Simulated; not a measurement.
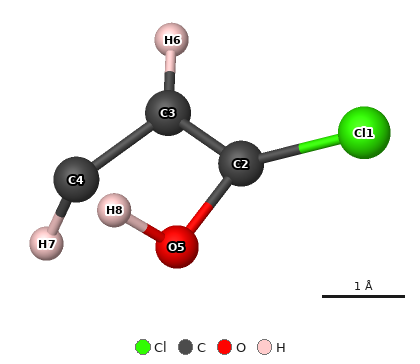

Fig. 1: The structure as given in the input (ball-and-stick view, seen at a tilt; atoms are numbered from 1 in the order of the input).

**Molecular dynamics of C3H3ClO (part 1 of 4)**

- system: C3H3ClO
- method: RKS PBE0-D4/def2-mTZVP

It belongs to a series of runs on one base structure; here: dynamics from the highest image of the converged band. Figures and captions count atoms from 1; the log counts them from 0 in places.

## Output
```
Engine: dft, x86_64-unknown-linux-gnu
Functional definition: PBE0
  parameter a = 0.25
  parameter kappa = 0.804
  parameter beta = 0.06672455060314922
  exchange = (1 - a)*pbe_x(kappa = kappa, mu = beta*pi^2/3) + a*exact_x
  correlation = pbe_c(beta = beta)
1113 factors; integrals over basis functions are off by at most 4.4e-4 eV
mean field evaluation 1: about -17709.6412 eV, gradient 5.1e1 eV
mean field evaluation 2: about -17704.3160 eV, gradient 6.7e1 eV
mean field evaluation 4: about -17715.6894 eV, gradient 8.4e0 eV
mean field evaluation 8: about -17715.9235 eV, gradient 8.1e-1 eV
mean field evaluation 16: about -17715.9247 eV, gradient 1.0e-4 eV
mean field -17715.92467608 eV, -651.0482235611 hartree, gradient 3.8e-5 eV, S^2 0.000000; 0 other end points of the search recorded, 0 dependent functions left out
the calculation of the forces begins
reference -17715.92470274 eV, -651.0482245406 hartree; 23, 23 occupied and 89, 89 virtual orbitals, 1113 factors
md step     0: t =     0.00 fs  T =   300.0 K  F+E_penalty+E_count = -17716.07015659 eV  E_kin = 0.232668 eV  conserved = -17715.83748859 eV  (30 SCF iters)
these checks for a lower state are left out or cut short: starts, cluster_reference, orbital_swaps, neighbouring_geometries, increment
1113 factors; integrals over basis functions are off by at most 4.4e-4 eV
mean field -17715.92359565 eV, -651.0481838558 hartree, gradient 1.5e-5 eV, S^2 0.000000; 0 other end points of the search recorded, 0 dependent functions left out
the calculation of the forces begins
reference -17715.92362233 eV, -651.0481848362 hartree; 23, 23 occupied and 89, 89 virtual orbitals, 1113 factors
md step     1: t =     0.50 fs  T =   298.6 K  F+E_penalty+E_count = -17716.06909633 eV  E_kin = 0.231610 eV  conserved = -17715.83748640 eV  (36 SCF iters)
[... from here on the SCF iterations and repeated set-up lines of each step are left out, up to the last step ...]
md step     2: t =     1.00 fs  T =   294.7 K  F+E_penalty+E_count = -17716.06602116 eV  E_kin = 0.228549 eV  conserved = -17715.83747263 eV  (36 SCF iters)
md step     3: t =     1.50 fs  T =   288.5 K  F+E_penalty+E_count = -17716.06117156 eV  E_kin = 0.223722 eV  conserved = -17715.83744913 eV  (36 SCF iters)
md step     4: t =     2.00 fs  T =   280.5 K  F+E_penalty+E_count = -17716.05494349 eV  E_kin = 0.217524 eV  conserved = -17715.83741911 eV  (36 SCF iters)
md step     5: t =     2.50 fs  T =   271.4 K  F+E_penalty+E_count = -17716.04783544 eV  E_kin = 0.210449 eV  conserved = -17715.83738683 eV  (36 SCF iters)
md step     6: t =     3.00 fs  T =   261.8 K  F+E_penalty+E_count = -17716.04037995 eV  E_kin = 0.203023 eV  conserved = -17715.83735677 eV  (36 SCF iters)
md step     7: t =     3.50 fs  T =   252.4 K  F+E_penalty+E_count = -17716.03307192 eV  E_kin = 0.195739 eV  conserved = -17715.83733281 eV  (35 SCF iters)
md step     8: t =     4.00 fs  T =   243.7 K  F+E_penalty+E_count = -17716.02630779 eV  E_kin = 0.188991 eV  conserved = -17715.83731728 eV  (35 SCF iters)
md step     9: t =     4.50 fs  T =   236.0 K  F+E_penalty+E_count = -17716.02034990 eV  E_kin = 0.183040 eV  conserved = -17715.83731020 eV  (36 SCF iters)
md step    10: t =     5.00 fs  T =   229.5 K  F+E_penalty+E_count = -17716.01532721 eV  E_kin = 0.178018 eV  conserved = -17715.83730903 eV  (36 SCF iters)
md step    11: t =     5.50 fs  T =   224.3 K  F+E_penalty+E_count = -17716.01127659 eV  E_kin = 0.173968 eV  conserved = -17715.83730900 eV  (36 SCF iters)
md step    12: t =     6.00 fs  T =   220.4 K  F+E_penalty+E_count = -17716.00821715 eV  E_kin = 0.170913 eV  conserved = -17715.83730462 eV  (35 SCF iters)
md step    13: t =     6.50 fs  T =   217.8 K  F+E_penalty+E_count = -17716.00623426 eV  E_kin = 0.168942 eV  conserved = -17715.83729203 eV  (35 SCF iters)
md step    14: t =     7.00 fs  T =   217.0 K  F+E_penalty+E_count = -17716.00553662 eV  E_kin = 0.168265 eV  conserved = -17715.83727162 eV  (36 SCF iters)
md step    15: t =     7.50 fs  T =   218.2 K  F+E_penalty+E_count = -17716.00644819 eV  E_kin = 0.169199 eV  conserved = -17715.83724936 eV  (35 SCF iters)
md step    16: t =     8.00 fs  T =   221.9 K  F+E_penalty+E_count = -17716.00931736 eV  E_kin = 0.172082 eV  conserved = -17715.83723519 eV  (31 SCF iters)
md step    17: t =     8.50 fs  T =   228.4 K  F+E_penalty+E_count = -17716.01436854 eV  E_kin = 0.177129 eV  conserved = -17715.83723914 eV  (35 SCF iters)
md step    18: t =     9.00 fs  T =   237.6 K  F+E_penalty+E_count = -17716.02156000 eV  E_kin = 0.184295 eV  conserved = -17715.83726475 eV  (35 SCF iters)
md step    19: t =     9.50 fs  T =   249.1 K  F+E_penalty+E_count = -17716.03053118 eV  E_kin = 0.193223 eV  conserved = -17715.83730779 eV  (35 SCF iters)
md step    20: t =    10.00 fs  T =   262.2 K  F+E_penalty+E_count = -17716.04067592 eV  E_kin = 0.203319 eV  conserved = -17715.83735664 eV  (35 SCF iters)
md step    21: t =    10.50 fs  T =   275.8 K  F+E_penalty+E_count = -17716.05132097 eV  E_kin = 0.213923 eV  conserved = -17715.83739794 eV  (35 SCF iters)
md step    22: t =    11.00 fs  T =   289.5 K  F+E_penalty+E_count = -17716.06192747 eV  E_kin = 0.224505 eV  conserved = -17715.83742257 eV  (35 SCF iters)
md step    23: t =    11.50 fs  T =   302.7 K  F+E_penalty+E_count = -17716.07222593 eV  E_kin = 0.234797 eV  conserved = -17715.83742899 eV  (35 SCF iters)
md step    24: t =    12.00 fs  T =   315.7 K  F+E_penalty+E_count = -17716.08223254 eV  E_kin = 0.244809 eV  conserved = -17715.83742313 eV  (35 SCF iters)
md step    25: t =    12.50 fs  T =   328.5 K  F+E_penalty+E_count = -17716.09214891 eV  E_kin = 0.254733 eV  conserved = -17715.83741556 eV  (35 SCF iters)
md step    26: t =    13.00 fs  T =   341.4 K  F+E_penalty+E_count = -17716.10219029 eV  E_kin = 0.264773 eV  conserved = -17715.83741712 eV  (35 SCF iters)
md step    27: t =    13.50 fs  T =   354.5 K  F+E_penalty+E_count = -17716.11240774 eV  E_kin = 0.274973 eV  conserved = -17715.83743521 eV  (35 SCF iters)
md step    28: t =    14.00 fs  T =   367.6 K  F+E_penalty+E_count = -17716.12256592 eV  E_kin = 0.285095 eV  conserved = -17715.83747125 eV  (35 SCF iters)
md step    29: t =    14.50 fs  T =   379.9 K  F+E_penalty+E_count = -17716.13212046 eV  E_kin = 0.294601 eV  conserved = -17715.83751934 eV  (35 SCF iters)
md step    30: t =    15.00 fs  T =   390.4 K  F+E_penalty+E_count = -17716.14031181 eV  E_kin = 0.302744 eV  conserved = -17715.83756744 eV  (35 SCF iters)
md step    31: t =    15.50 fs  T =   398.1 K  F+E_penalty+E_count = -17716.14635379 eV  E_kin = 0.308752 eV  conserved = -17715.83760199 eV  (35 SCF iters)
md step    32: t =    16.00 fs  T =   402.3 K  F+E_penalty+E_count = -17716.14965080 eV  E_kin = 0.312037 eV  conserved = -17715.83761362 eV  (35 SCF iters, 3 dispersion substeps)
md step    33: t =    16.50 fs  T =   402.7 K  F+E_penalty+E_count = -17716.14995174 eV  E_kin = 0.312349 eV  conserved = -17715.83760241 eV  (35 SCF iters)
md step    34: t =    17.00 fs  T =   399.4 K  F+E_penalty+E_count = -17716.14736057 eV  E_kin = 0.309782 eV  conserved = -17715.83757871 eV  (31 SCF iters)
md step    35: t =    17.50 fs  T =   392.8 K  F+E_penalty+E_count = -17716.14219070 eV  E_kin = 0.304633 eV  conserved = -17715.83755793 eV  (34 SCF iters)
md step    36: t =    18.00 fs  T =   383.2 K  F+E_penalty+E_count = -17716.13474413 eV  E_kin = 0.297193 eV  conserved = -17715.83755070 eV  (34 SCF iters)
md step    37: t =    18.50 fs  T =   370.8 K  F+E_penalty+E_count = -17716.12515659 eV  E_kin = 0.287601 eV  conserved = -17715.83755596 eV  (34 SCF iters)
md step    38: t =    19.00 fs  T =   355.7 K  F+E_penalty+E_count = -17716.11341141 eV  E_kin = 0.275850 eV  conserved = -17715.83756152 eV  (33 SCF iters)
md step    39: t =    19.50 fs  T =   337.8 K  F+E_penalty+E_count = -17716.09951341 eV  E_kin = 0.261961 eV  conserved = -17715.83755213 eV  (34 SCF iters)
md step    40: t =    20.00 fs  T =   317.4 K  F+E_penalty+E_count = -17716.08370614 eV  E_kin = 0.246187 eV  conserved = -17715.83751893 eV  (35 SCF iters)
md step    41: t =    20.50 fs  T =   295.4 K  F+E_penalty+E_count = -17716.06659596 eV  E_kin = 0.229132 eV  conserved = -17715.83746411 eV  (35 SCF iters)
md step    42: t =    21.00 fs  T =   273.0 K  F+E_penalty+E_count = -17716.04911279 eV  E_kin = 0.211714 eV  conserved = -17715.83739894 eV  (35 SCF iters)
md step    43: t =    21.50 fs  T =   251.4 K  F+E_penalty+E_count = -17716.03233124 eV  E_kin = 0.194993 eV  conserved = -17715.83733851 eV  (33 SCF iters)
md step    44: t =    22.00 fs  T =   232.0 K  F+E_penalty+E_count = -17716.01723441 eV  E_kin = 0.179939 eV  conserved = -17715.83729570 eV  (34 SCF iters)
md step    45: t =    22.50 fs  T =   215.6 K  F+E_penalty+E_count = -17716.00451283 eV  E_kin = 0.167236 eV  conserved = -17715.83727671 eV  (35 SCF iters)
md step    46: t =    23.00 fs  T =   202.7 K  F+E_penalty+E_count = -17715.99446741 eV  E_kin = 0.157187 eV  conserved = -17715.83728006 eV  (35 SCF iters)
md step    47: t =    23.50 fs  T =   193.1 K  F+E_penalty+E_count = -17715.98704211 eV  E_kin = 0.149746 eV  conserved = -17715.83729613 eV  (35 SCF iters)
md step    48: t =    24.00 fs  T =   186.5 K  F+E_penalty+E_count = -17715.98197800 eV  E_kin = 0.144667 eV  conserved = -17715.83731125 eV  (35 SCF iters)
md step    49: t =    24.50 fs  T =   182.7 K  F+E_penalty+E_count = -17715.97903025 eV  E_kin = 0.141717 eV  conserved = -17715.83731296 eV  (35 SCF iters)
md step    50: t =    25.00 fs  T =   181.6 K  F+E_penalty+E_count = -17715.97815882 eV  E_kin = 0.140861 eV  conserved = -17715.83729764 eV  (35 SCF iters)
md step    51: t =    25.50 fs  T =   183.5 K  F+E_penalty+E_count = -17715.97958593 eV  E_kin = 0.142312 eV  conserved = -17715.83727349 eV  (26 SCF iters)
md step    52: t =    26.00 fs  T =   188.8 K  F+E_penalty+E_count = -17715.98366337 eV  E_kin = 0.146404 eV  conserved = -17715.83725928 eV  (26 SCF iters)
md step    53: t =    26.50 fs  T =   197.7 K  F+E_penalty+E_count = -17715.99058547 eV  E_kin = 0.153311 eV  conserved = -17715.83727422 eV  (30 SCF iters)
md step    54: t =    27.00 fs  T =   209.9 K  F+E_penalty+E_count = -17716.00009961 eV  E_kin = 0.162774 eV  conserved = -17715.83732584 eV  (27 SCF iters)
md step    55: t =    27.50 fs  T =   224.3 K  F+E_penalty+E_count = -17716.01139710 eV  E_kin = 0.173993 eV  conserved = -17715.83740372 eV  (35 SCF iters)
md step    56: t =    28.00 fs  T =   239.6 K  F+E_penalty+E_count = -17716.02327491 eV  E_kin = 0.185790 eV  conserved = -17715.83748458 eV  (34 SCF iters)
md step    57: t =    28.50 fs  T =   253.9 K  F+E_penalty+E_count = -17716.03449238 eV  E_kin = 0.196948 eV  conserved = -17715.83754452 eV  (34 SCF iters)
md step    58: t =    29.00 fs  T =   266.3 K  F+E_penalty+E_count = -17716.04413567 eV  E_kin = 0.206565 eV  conserved = -17715.83757090 eV  (34 SCF iters)
md step    59: t =    29.50 fs  T =   276.2 K  F+E_penalty+E_count = -17716.05181397 eV  E_kin = 0.214248 eV  conserved = -17715.83756580 eV  (34 SCF iters)
md step    60: t =    30.00 fs  T =   283.8 K  F+E_penalty+E_count = -17716.05762682 eV  E_kin = 0.220084 eV  conserved = -17715.83754283 eV  (34 SCF iters)
md step    61: t =    30.50 fs  T =   289.4 K  F+E_penalty+E_count = -17716.06195474 eV  E_kin = 0.224436 eV  conserved = -17715.83751877 eV  (34 SCF iters)
md step    62: t =    31.00 fs  T =   293.6 K  F+E_penalty+E_count = -17716.06519090 eV  E_kin = 0.227684 eV  conserved = -17715.83750733 eV  (35 SCF iters)
md step    63: t =    31.50 fs  T =   296.6 K  F+E_penalty+E_count = -17716.06752288 eV  E_kin = 0.230009 eV  conserved = -17715.83751428 eV  (34 SCF iters)
md step    64: t =    32.00 fs  T =   298.2 K  F+E_penalty+E_count = -17716.06884039 eV  E_kin = 0.231305 eV  conserved = -17715.83753589 eV  (34 SCF iters)
md step    65: t =    32.50 fs  T =   298.2 K  F+E_penalty+E_count = -17716.06879556 eV  E_kin = 0.231235 eV  conserved = -17715.83756011 eV  (35 SCF iters)
md step    66: t =    33.00 fs  T =   295.8 K  F+E_penalty+E_count = -17716.06699579 eV  E_kin = 0.229425 eV  conserved = -17715.83757063 eV  (34 SCF iters)
md step    67: t =    33.50 fs  T =   291.0 K  F+E_penalty+E_count = -17716.06326268 eV  E_kin = 0.225709 eV  conserved = -17715.83755340 eV  (34 SCF iters)
md step    68: t =    34.00 fs  T =   284.1 K  F+E_penalty+E_count = -17716.05785165 eV  E_kin = 0.220348 eV  conserved = -17715.83750414 eV  (34 SCF iters)
md step    69: t =    34.50 fs  T =   276.0 K  F+E_penalty+E_count = -17716.05151636 eV  E_kin = 0.214083 eV  conserved = -17715.83743315 eV  (34 SCF iters)
md step    70: t =    35.00 fs  T =   268.2 K  F+E_penalty+E_count = -17716.04534860 eV  E_kin = 0.207986 eV  conserved = -17715.83736270 eV  (34 SCF iters)
md step    71: t =    35.50 fs  T =   261.9 K  F+E_penalty+E_count = -17716.04043448 eV  E_kin = 0.203117 eV  conserved = -17715.83731704 eV  (31 SCF iters)
md step    72: t =    36.00 fs  T =   258.1 K  F+E_penalty+E_count = -17716.03748359 eV  E_kin = 0.200174 eV  conserved = -17715.83730922 eV  (35 SCF iters)
md step    73: t =    36.50 fs  T =   257.0 K  F+E_penalty+E_count = -17716.03662702 eV  E_kin = 0.199293 eV  conserved = -17715.83733431 eV  (35 SCF iters)
md step    74: t =    37.00 fs  T =   258.0 K  F+E_penalty+E_count = -17716.03748685 eV  E_kin = 0.200113 eV  conserved = -17715.83737357 eV  (34 SCF iters)
md step    75: t =    37.50 fs  T =   260.5 K  F+E_penalty+E_count = -17716.03945715 eV  E_kin = 0.202051 eV  conserved = -17715.83740641 eV  (35 SCF iters)
md step    76: t =    38.00 fs  T =   263.8 K  F+E_penalty+E_count = -17716.04202101 eV  E_kin = 0.204600 eV  conserved = -17715.83742062 eV  (35 SCF iters)
md step    77: t =    38.50 fs  T =   267.6 K  F+E_penalty+E_count = -17716.04494177 eV  E_kin = 0.207525 eV  conserved = -17715.83741668 eV  (35 SCF iters)
md step    78: t =    39.00 fs  T =   271.9 K  F+E_penalty+E_count = -17716.04826404 eV  E_kin = 0.210860 eV  conserved = -17715.83740423 eV  (35 SCF iters)
md step    79: t =    39.50 fs  T =   276.9 K  F+E_penalty+E_count = -17716.05216876 eV  E_kin = 0.214773 eV  conserved = -17715.83739577 eV  (35 SCF iters)
md step    80: t =    40.00 fs  T =   282.9 K  F+E_penalty+E_count = -17716.05677643 eV  E_kin = 0.219375 eV  conserved = -17715.83740159 eV  (34 SCF iters)
md step    81: t =    40.50 fs  T =   289.5 K  F+E_penalty+E_count = -17716.06198596 eV  E_kin = 0.224560 eV  conserved = -17715.83742579 eV  (35 SCF iters)
md step    82: t =    41.00 fs  T =   296.5 K  F+E_penalty+E_count = -17716.06740707 eV  E_kin = 0.229942 eV  conserved = -17715.83746554 eV  (34 SCF iters)
md step    83: t =    41.50 fs  T =   302.9 K  F+E_penalty+E_count = -17716.07240387 eV  E_kin = 0.234892 eV  conserved = -17715.83751177 eV  (34 SCF iters)
md step    84: t =    42.00 fs  T =   307.8 K  F+E_penalty+E_count = -17716.07623755 eV  E_kin = 0.238686 eV  conserved = -17715.83755185 eV  (35 SCF iters)
md step    85: t =    42.50 fs  T =   310.3 K  F+E_penalty+E_count = -17716.07826651 eV  E_kin = 0.240693 eV  conserved = -17715.83757343 eV  (35 SCF iters)
md step    86: t =    43.00 fs  T =   310.2 K  F+E_penalty+E_count = -17716.07813969 eV  E_kin = 0.240570 eV  conserved = -17715.83756942 eV  (34 SCF iters)
md step    87: t =    43.50 fs  T =   307.3 K  F+E_penalty+E_count = -17716.07590659 eV  E_kin = 0.238365 eV  conserved = -17715.83754162 eV  (34 SCF iters)
md step    88: t =    44.00 fs  T =   302.3 K  F+E_penalty+E_count = -17716.07198849 eV  E_kin = 0.234487 eV  conserved = -17715.83750101 eV  (35 SCF iters)
md step    89: t =    44.50 fs  T =   296.0 K  F+E_penalty+E_count = -17716.06701062 eV  E_kin = 0.229548 eV  conserved = -17715.83746289 eV  (31 SCF iters)
md step    90: t =    45.00 fs  T =   289.0 K  F+E_penalty+E_count = -17716.06156924 eV  E_kin = 0.224130 eV  conserved = -17715.83743901 eV  (35 SCF iters)
md step    91: t =    45.50 fs  T =   281.9 K  F+E_penalty+E_count = -17716.05605110 eV  E_kin = 0.218619 eV  conserved = -17715.83743160 eV  (35 SCF iters)
md step    92: t =    46.00 fs  T =   274.9 K  F+E_penalty+E_count = -17716.05059654 eV  E_kin = 0.213163 eV  conserved = -17715.83743312 eV  (35 SCF iters)
md step    93: t =    46.50 fs  T =   267.9 K  F+E_penalty+E_count = -17716.04521128 eV  E_kin = 0.207780 eV  conserved = -17715.83743129 eV  (35 SCF iters)
md step    94: t =    47.00 fs  T =   261.1 K  F+E_penalty+E_count = -17716.03994736 eV  E_kin = 0.202530 eV  conserved = -17715.83741706 eV  (35 SCF iters)
md step    95: t =    47.50 fs  T =   254.9 K  F+E_penalty+E_count = -17716.03504118 eV  E_kin = 0.197652 eV  conserved = -17715.83738894 eV  (35 SCF iters)
md step    96: t =    48.00 fs  T =   249.6 K  F+E_penalty+E_count = -17716.03093844 eV  E_kin = 0.193586 eV  conserved = -17715.83735290 eV  (35 SCF iters)
md step    97: t =    48.50 fs  T =   246.1 K  F+E_penalty+E_count = -17716.02820299 eV  E_kin = 0.190884 eV  conserved = -17715.83731917 eV  (35 SCF iters)
md step    98: t =    49.00 fs  T =   245.1 K  F+E_penalty+E_count = -17716.02735872 eV  E_kin = 0.190061 eV  conserved = -17715.83729781 eV  (27 SCF iters)
md step    99: t =    49.50 fs  T =   246.8 K  F+E_penalty+E_count = -17716.02873305 eV  E_kin = 0.191438 eV  conserved = -17715.83729515 eV  (28 SCF iters)
md step   100: t =    50.00 fs  T =   251.5 K  F+E_penalty+E_count = -17716.03235950 eV  E_kin = 0.195048 eV  conserved = -17715.83731133 eV  (28 SCF iters)
md step   101: t =    50.50 fs  T =   258.7 K  F+E_penalty+E_count = -17716.03797530 eV  E_kin = 0.200635 eV  conserved = -17715.83734030 eV  (27 SCF iters)
md step   102: t =    51.00 fs  T =   267.9 K  F+E_penalty+E_count = -17716.04511869 eV  E_kin = 0.207747 eV  conserved = -17715.83737133 eV  (28 SCF iters)
md step   103: t =    51.50 fs  T =   278.4 K  F+E_penalty+E_count = -17716.05329969 eV  E_kin = 0.215907 eV  conserved = -17715.83739261 eV  (36 SCF iters)
md step   104: t =    52.00 fs  T =   289.8 K  F+E_penalty+E_count = -17716.06218347 eV  E_kin = 0.224787 eV  conserved = -17715.83739652 eV  (36 SCF iters)
md step   105: t =    52.50 fs  T =   302.1 K  F+E_penalty+E_count = -17716.07170317 eV  E_kin = 0.234319 eV  conserved = -17715.83738461 eV  (36 SCF iters)
md step   106: t =    53.00 fs  T =   315.5 K  F+E_penalty+E_count = -17716.08203018 eV  E_kin = 0.244662 eV  conserved = -17715.83736853 eV  (36 SCF iters)
md step   107: t =    53.50 fs  T =   330.1 K  F+E_penalty+E_count = -17716.09339377 eV  E_kin = 0.256029 eV  conserved = -17715.83736448 eV  (35 SCF iters)
md step   108: t =    54.00 fs  T =   346.1 K  F+E_penalty+E_count = -17716.10583537 eV  E_kin = 0.268452 eV  conserved = -17715.83738345 eV  (31 SCF iters)
md step   109: t =    54.50 fs  T =   363.1 K  F+E_penalty+E_count = -17716.11904326 eV  E_kin = 0.281619 eV  conserved = -17715.83742392 eV  (36 SCF iters)
md step   110: t =    55.00 fs  T =   380.3 K  F+E_penalty+E_count = -17716.13237974 eV  E_kin = 0.294908 eV  conserved = -17715.83747178 eV  (35 SCF iters)
md step   111: t =    55.50 fs  T =   396.6 K  F+E_penalty+E_count = -17716.14509658 eV  E_kin = 0.307588 eV  conserved = -17715.83750879 eV  (35 SCF iters)
md step   112: t =    56.00 fs  T =   411.4 K  F+E_penalty+E_count = -17716.15661417 eV  E_kin = 0.319091 eV  conserved = -17715.83752276 eV  (35 SCF iters)
md step   113: t =    56.50 fs  T =   424.5 K  F+E_penalty+E_count = -17716.16670922 eV  E_kin = 0.329196 eV  conserved = -17715.83751329 eV  (36 SCF iters, 3 dispersion substeps)
md step   114: t =    57.00 fs  T =   435.9 K  F+E_penalty+E_count = -17716.17552206 eV  E_kin = 0.338031 eV  conserved = -17715.83749093 eV  (35 SCF iters, 3 dispersion substeps)
md step   115: t =    57.50 fs  T =   446.0 K  F+E_penalty+E_count = -17716.18339645 eV  E_kin = 0.345926 eV  conserved = -17715.83747079 eV  (35 SCF iters, 3 dispersion substeps)
md step   116: t =    58.00 fs  T =   455.4 K  F+E_penalty+E_count = -17716.19064144 eV  E_kin = 0.353175 eV  conserved = -17715.83746642 eV  (34 SCF iters, 3 dispersion substeps)
```

The PBE0-D4/def2-mTZVP dynamics run behind this (8 atoms in its input) took 3.7 min on 2 threads of AMD EPYC 9R45 (Zen 5), with a peak memory of 0.25 GiB. Command: `dft run input.yaml --threads 2 --pin off --max-ram 3072MiB --backend cpu --events-out ev --progress --plain --runs-dir out`. The host was shared, and the program was a development build.
